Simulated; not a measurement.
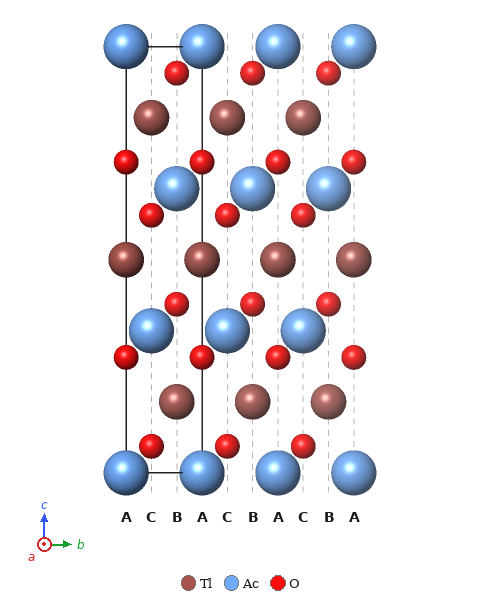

The picture looks along a close-packed row of the hexagonal mesh; c points upwards. The dashed lines mark the three columns A (0, 0), B (1/3, 2/3) and C (2/3, 1/3). The sequence starts with the first layer at or above the cell's origin.

AcTlO₂: the end point of a relaxation at fixed volume with DFT PBEsol, scalar-relativistic, plane waves, PAW; the starting structure was generated, so it need not be a known form of this composition.

Question: Read off the stacking sequence over one period.

Answer: Ac(A) – O(C) – Tl(B) – O(A) – Ac(C) – O(B) – Tl(A) – O(C) – Ac(B) – O(A) – Tl(C) – O(B) (twelve layers in 18.76 Å).

Question: How are the O layers alone stacked?

Answer: O layers alone: CABCAB, the cubic type.

Question: Which positions between or in the O layers do the other atoms fill?

Answer: Tl: three octahedral sites; Ac: three octahedral sites (per hexagonal cell).

A run of the PBEsol fixed-volume relaxation behind this (4 atoms in its input) needed 17 s of wall time on 4 threads of Arm Neoverse V1, with a peak memory of 0.72 GiB. The host was shared, and the program was a development build.
